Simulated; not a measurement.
Geometry relaxation, with input and output: CH5F3OSi (part 1 of 2)

- system: CH5F3OSi
- method: RKS B3LYP-D4/cc-pVDZ

The input holds or restrains some coordinates. It belongs to a series of runs on one base structure; here: pulled along the bonds that form and break, towards end B. Figures and captions count atoms from 1; the log counts them from 0 in places.

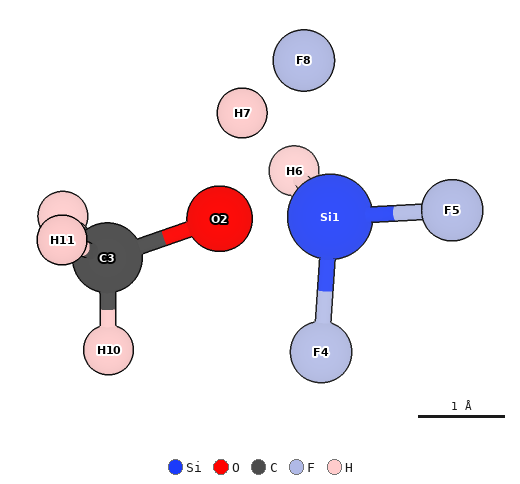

The starting structure (ball-and-stick view, seen at a tilt; atoms are numbered from 1 in the order of the input). Bond lengths as drawn: C–H 1.09 Å, C–O 1.40 Å, F–Si 1.58 to 1.60 Å and H–Si 1.43 Å.

### The input
```yaml
crystal:
  periodic: [false, false, false]
  atoms:
    - { symbol: Si, position_ang: [-0.1127, 0.536, 1.3384] }
    - { symbol: O, position_ang: [0.4652, 0.2279, -0.6172] }
    - { symbol: C, position_ang: [-0.3515, -0.4677, -1.5154] }
    - { symbol: F, position_ang: [-1.4262, 1.3472, 0.909] }
    - { symbol: F, position_ang: [0.7889, 1.7376, 1.819] }
    - { symbol: H, position_ang: [-0.6234, -0.55, 2.1107] }
    - { symbol: H, position_ang: [1.3701, -0.3848, 0.0345] }
    - { symbol: F, position_ang: [1.58, -0.5235, 1.2119] }
    - { symbol: H, position_ang: [-0.6702, -1.4349, -1.1164] }
    - { symbol: H, position_ang: [-1.2335, 0.1374, -1.7368] }
    - { symbol: H, position_ang: [0.2132, -0.6251, -2.4379] }
basis:
  gaussian: { orbitals: cc-pVDZ }
hamiltonian:
  xc: b3lyp
  dispersion: d4
relax:
  f_tol: 0.15
  max_steps: 25
  restrain:
    - { distance: [0, 7], at: 1.68, k: 30.0 }
    - { distance: [6, 1], at: 0.97, k: 30.0 }
    - { distance: [0, 1], at: 3.07, k: 30.0 }
    - { distance: [6, 7], at: 2.18, k: 30.0 }
output:
  orbitals: {}
```

Launched with:
```bash
dft run input.yaml --threads 2 --pin off --max-ram 3072MiB --backend cpu --events-out ev --progress --plain --runs-dir out
```

### Log
```
The last accepted step is kept in [file] (removed where the run ends without a failure and the disk answers)
Engine: dft, aarch64-unknown-linux-gnu
Functional definition: B3LYP
  parameter a0 = 0.2
  parameter ax = 0.72
  parameter ac = 0.81
  exchange = (1 - a0 - ax)*slater_x + ax*b88_x + a0*exact_x
  correlation = (1 - ac)*vwn_rpa_c + ac*lyp_c
1178 factors; integrals over basis functions are off by at most 3.9e-4 eV
mean field evaluation 1: about -19190.6337 eV, gradient 6.3e1 eV
mean field evaluation 2: about -19182.4310 eV, gradient 9.4e1 eV
mean field evaluation 4: about -19197.4088 eV, gradient 4.2e0 eV
mean field evaluation 8: about -19197.4697 eV, gradient 2.5e-2 eV
mean field -19197.46966743 eV, -705.4939977657 hartree, gradient 7.6e-5 eV, S^2 0.000000; 0 other end points of the search recorded, 0 dependent functions left out
the calculation of the forces begins
reference -19197.46990309 eV, -705.4940064260 hartree; 30, 30 occupied and 83, 83 virtual orbitals, 1178 factors
relax step   1: F+E_penalty+E_count = -19197.78275910 eV  Δ(F+E_penalty+E_count) = +0.000e0 eV  max|allowed force component| = 3.269e0 eV/Å  E_restraint = 32.43638671 eV  max|allowed force component, restraints' pulls added| = 3.335e1 eV/Å  Δτ_max = 0.0000 Å  (24 SCF iters, accepted)
  distance Si 0 - F 7 = 2.0009 Å
  distance H 6 - O 1 = 1.2724 Å
  distance Si 0 - O 1 = 2.0623 Å
  distance H 6 - F 7 = 1.2040 Å
these checks for a lower state are left out or cut short: starts, cluster_reference, orbital_swaps, neighbouring_geometries, increment
1178 factors; integrals over basis functions are off by at most 4.6e-4 eV
mean field evaluation 16: about -19196.9638 eV, gradient 1.3e0 eV
mean field -19197.00324751 eV, -705.4768571498 hartree, gradient 9.2e-6 eV, S^2 0.000000; 0 other end points of the search recorded, 0 dependent functions left out
[... from here on the field's lines of each further geometry are left out, up to the last ...]
relax step   2: F+E_penalty+E_count = -19197.32257650 eV  Δ(F+E_penalty+E_count) = +4.602e-1 eV  max|allowed force component| = 4.873e0 eV/Å  E_restraint = 14.72190529 eV  max|allowed force component, restraints' pulls added| = 2.362e1 eV/Å  Δτ_max = 0.1949 Å  (36 SCF iters, accepted)
relax step   3: F+E_penalty+E_count = -19197.24119335 eV  Δ(F+E_penalty+E_count) = +8.138e-2 eV  max|allowed force component| = 3.234e0 eV/Å  E_restraint = 4.68757247 eV  max|allowed force component, restraints' pulls added| = 1.020e1 eV/Å  Δτ_max = 0.1947 Å  (34 SCF iters, accepted)
relax step   4: F+E_penalty+E_count = -19197.52877788 eV  Δ(F+E_penalty+E_count) = -2.876e-1 eV  max|allowed force component| = 2.471e0 eV/Å  E_restraint = 0.21815712 eV  max|allowed force component, restraints' pulls added| = 2.444e0 eV/Å  Δτ_max = 0.1994 Å  (33 SCF iters, accepted)
relax step   5: F+E_penalty+E_count = -19198.12576493 eV  Δ(F+E_penalty+E_count) = -5.970e-1 eV  max|allowed force component| = 1.999e0 eV/Å  E_restraint = 0.00742674 eV  max|allowed force component, restraints' pulls added| = 1.700e0 eV/Å  Δτ_max = 0.1960 Å  (28 SCF iters, accepted)
relax step   6: F+E_penalty+E_count = -19198.56061914 eV  Δ(F+E_penalty+E_count) = -4.349e-1 eV  max|allowed force component| = 1.418e0 eV/Å  E_restraint = 0.00313711 eV  max|allowed force component, restraints' pulls added| = 1.103e0 eV/Å  Δτ_max = 0.2000 Å  (28 SCF iters, accepted)
relax step   7: F+E_penalty+E_count = -19198.86314211 eV  Δ(F+E_penalty+E_count) = -3.025e-1 eV  max|allowed force component| = 8.244e-1 eV/Å  E_restraint = 0.00683722 eV  max|allowed force component, restraints' pulls added| = 8.699e-1 eV/Å  Δτ_max = 0.1948 Å  (28 SCF iters, accepted)
relax step   8: F+E_penalty+E_count = -19198.95056448 eV  Δ(F+E_penalty+E_count) = -8.742e-2 eV  max|allowed force component| = 7.065e-1 eV/Å  E_restraint = 0.01489101 eV  max|allowed force component, restraints' pulls added| = 4.917e-1 eV/Å  Δτ_max = 0.1935 Å  (27 SCF iters, accepted)
relax step   9: F+E_penalty+E_count = -19199.00519129 eV  Δ(F+E_penalty+E_count) = -5.463e-2 eV  max|allowed force component| = 6.219e-1 eV/Å  E_restraint = 0.01015132 eV  max|allowed force component, restraints' pulls added| = 2.295e-1 eV/Å  Δτ_max = 0.2000 Å  (27 SCF iters, accepted)
relax step  10: F+E_penalty+E_count = -19199.06278459 eV  Δ(F+E_penalty+E_count) = -5.759e-2 eV  max|allowed force component| = 6.128e-1 eV/Å  E_restraint = 0.00727298 eV  max|allowed force component, restraints' pulls added| = 4.820e-1 eV/Å  Δτ_max = 0.1951 Å  (27 SCF iters, accepted)
relax step  11: F+E_penalty+E_count = -19199.11162438 eV  Δ(F+E_penalty+E_count) = -4.884e-2 eV  max|allowed force component| = 5.667e-1 eV/Å  E_restraint = 0.00695914 eV  max|allowed force component, restraints' pulls added| = 3.808e-1 eV/Å  Δτ_max = 0.1957 Å  (27 SCF iters, accepted)
the calculation of the forces begins
reference -19198.84286296 eV, -705.5444617705 hartree; 30, 30 occupied and 83, 83 virtual orbitals, 1178 factors
relax step  12: F+E_penalty+E_count = -19199.14747097 eV  Δ(F+E_penalty+E_count) = -3.585e-2 eV  max|allowed force component| = 4.727e-1 eV/Å  E_restraint = 0.00787256 eV  max|allowed force component, restraints' pulls added| = 5.651e-2 eV/Å  Δτ_max = 0.2000 Å  (27 SCF iters, accepted)
  distance Si 0 - F 7 = 1.6573 Å
  distance H 6 - O 1 = 0.9695 Å
  distance Si 0 - O 1 = 3.0678 Å
  distance H 6 - F 7 = 2.1817 Å
1178 factors; integrals over basis functions are off by at most 4.2e-4 eV
mean field evaluation 96: about -19198.8426 eV, gradient 1.4e-5 eV
```

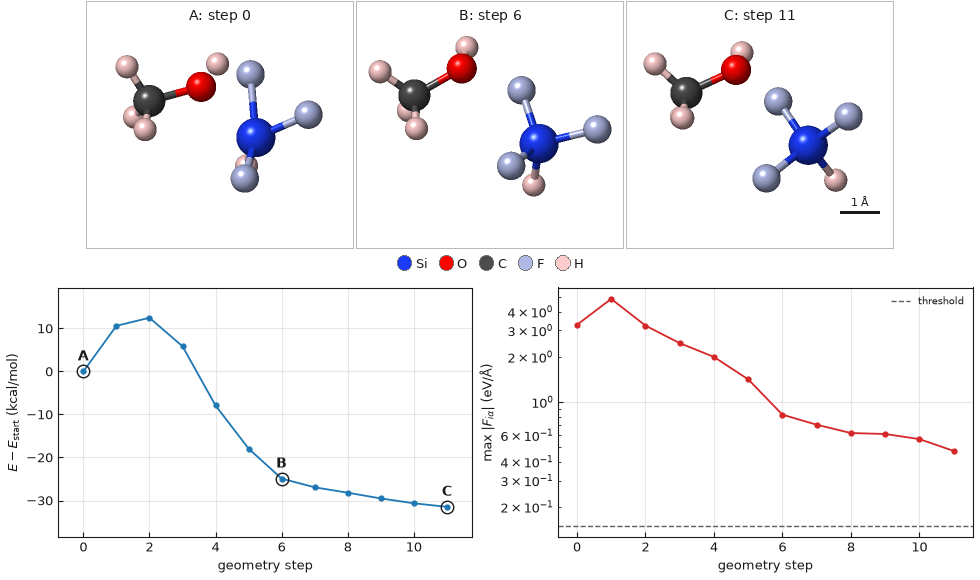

Frames of the restrained relaxation (ball-and-stick view, seen at a tilt) above the curves, on which the letters mark them (the first geometry is step 0 here and step 1 in the log).

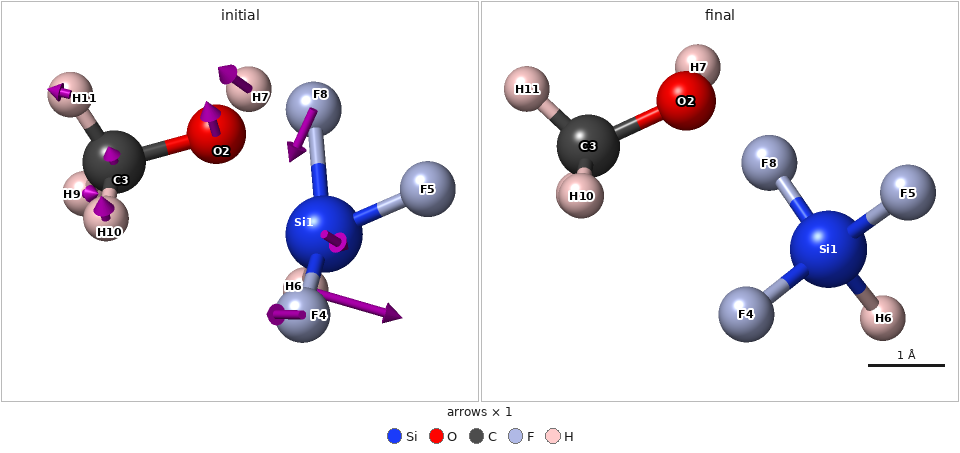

Before (left) and after (right) the restrained relaxation, at one scale (ball-and-stick view, seen at a tilt). The pink arrows give the displacements, at true length. The largest move after the best rigid fit is that of H6, 1.34 Å. Largest moves by element: H 1.34 Å, F 0.86 Å, O 0.56 Å, Si 0.56 Å, C 0.28 Å. Among the contacts that change: Si1–F8 2.001 → 1.657 Å, O2–H7 1.272 → 0.969 Å, Si1–H6 1.427 → 1.474 Å, Si1–F5 1.577 → 1.622 Å. New bonds form: O2–H7 (1.27 → 0.97 Å). Among the angles that change: F4–Si1–F8 160.8° → 109.9°, F5–Si1–F8 86.5° → 109.0°, H6–Si1–F8 86.2° → 107.9°. Over 11 geometry steps the energy falls by 31.5 kcal/mol. Largest force component: 3.3 eV/Å at the start, 0.47 eV/Å at the end. (Atoms are counted from 1 in the order of the input.)

```
mean field -19198.84262372 eV, -705.5444529786 hartree, gradient 1.4e-5 eV, S^2 0.000000; 1 other end points of the search recorded, 0 dependent functions left out
the calculation of the forces begins
reference -19198.84286296 eV, -705.5444617705 hartree; 30, 30 occupied and 83, 83 virtual orbitals, 1178 factors
Total energy: -19199.14771021 eV, -705.5556647006 hartree
Atom 0 at    -0.114171     0.392434     1.879794 Å, force     0.391646    -0.467940    -0.268230 eV/Å
Atom 1 at     0.758825     0.404889    -1.061095 Å, force    -0.000187    -0.005593     0.094381 eV/Å
Atom 2 at    -0.207586    -0.381510    -1.747063 Å, force     0.029874    -0.006890     0.021143 eV/Å
Atom 3 at    -1.443312     0.474116     0.948106 Å, force     0.022428    -0.023265     0.027709 eV/Å
Atom 4 at     0.713531     1.786363     1.819105 Å, force    -0.020378    -0.037979    -0.017943 eV/Å
Atom 5 at    -0.519250     0.095284     3.265518 Å, force     0.029179     0.024202    -0.039197 eV/Å
Atom 6 at     1.396716    -0.204232    -0.658630 Å, force    -0.036894     0.026190    -0.065357 eV/Å
Atom 7 at     0.865700    -0.838928     1.360038 Å, force    -0.411370     0.472710     0.260476 eV/Å
Atom 8 at    -0.637425    -1.171398    -1.101786 Å, force    -0.003037     0.020887    -0.056507 eV/Å
Atom 9 at    -1.023076     0.295456    -2.044197 Å, force     0.026720    -0.024858    -0.005594 eV/Å
Atom 10 at     0.209949    -0.852373    -2.659989 Å, force    -0.027981     0.022537     0.049119 eV/Å
Dipole moment:    -0.086561    -0.331755     0.216693 e Å
```

### Trajectory as extended XYZ (Å, eV, eV/Å), 12 frames, from step=1 to step=12
```
11
Properties=species:S:1:pos:R:3:forces:R:3 step=1 energy=-19197.78276
Si   -0.1127    0.5360    1.3384    1.8095  -1.7055  -3.1823
O     0.4652    0.2279   -0.6172    1.0622   0.0821   3.2688
C    -0.3515   -0.4677   -1.5154   -0.2832  -0.1695  -0.3233
F    -1.4262    1.3472    0.9090   -1.5089   0.5258  -0.4412
F     0.7889    1.7376    1.8190    1.1356   1.4731   1.0012
H    -0.6234   -0.5500    2.1107   -0.3432  -0.6054   0.6342
H     1.3701   -0.3848    0.0345   -1.0766   0.6849  -0.0673
F     1.5800   -0.5235    1.2119   -0.4264   0.0920  -0.5377
H    -0.6702   -1.4349   -1.1164   -0.1645  -0.4056   0.0420
H    -1.2335    0.1374   -1.7368   -0.2875   0.1282  -0.0894
H     0.2132   -0.6251   -2.4379    0.0829  -0.1001  -0.3051
11
Properties=species:S:1:pos:R:3:forces:R:3 step=2 energy=-19197.32258
Si   -0.1052    0.5314    1.4816    2.6978  -1.0487  -2.9521
O     0.5725    0.1964   -0.7768    1.9637   0.6065   4.8735
C    -0.3574   -0.4817   -1.5427    0.2724  -0.8442  -0.8719
F    -1.4166    1.3341    0.9195   -0.2537  -0.2453  -0.2157
F     0.8093    1.7646    1.8506    0.7340   1.7374   1.0220
H    -0.6338   -0.5718    2.1452   -1.0338  -1.1319   1.1869
H     1.3138   -0.3491   -0.1372   -2.0226   0.9483  -1.6830
F     1.5175   -0.4884    1.3690   -1.6561   0.6557  -0.5002
H    -0.6713   -1.4407   -1.1149   -0.1550  -0.2909   0.0762
H    -1.2358    0.1412   -1.7380   -0.0728   0.2227   0.1005
H     0.2069   -0.6360   -2.4565   -0.4739  -0.6095  -1.0361
11
Properties=species:S:1:pos:R:3:forces:R:3 step=3 energy=-19197.24119
Si   -0.0876    0.5243    1.6191    2.3391  -0.1508  -3.2336
O     0.6560    0.1807   -0.8879    0.3964   2.0447   3.1815
C    -0.3517   -0.4932   -1.5582    0.3267  -0.6831  -1.0474
F    -1.3999    1.3171    0.9222    0.8790  -0.9279   0.3263
F     0.8208    1.7933    1.8683    0.5151   1.9460   1.0756
H    -0.6532   -0.5935    2.1700   -1.5934  -1.5519   1.5766
H     1.2783   -0.3275   -0.3274   -0.3095  -0.4337  -0.3635
F     1.4468   -0.4526    1.5163   -1.8689   0.7113  -0.4790
H    -0.6725   -1.4437   -1.1127   -0.0263  -0.1886   0.1732
H    -1.2325    0.1438   -1.7335    0.1836   0.1645   0.2241
H     0.1955   -0.6486   -2.4765   -0.8418  -0.9305  -1.4337
```

Timing: the B3LYP-D4/cc-pVDZ relaxation behind this (11 atoms in its input) needed 46 s (wall time) on 2 threads of Arm Neoverse V1, with a peak memory of 0.27 GiB. The host was shared, so the time is rough. The program was a development build.
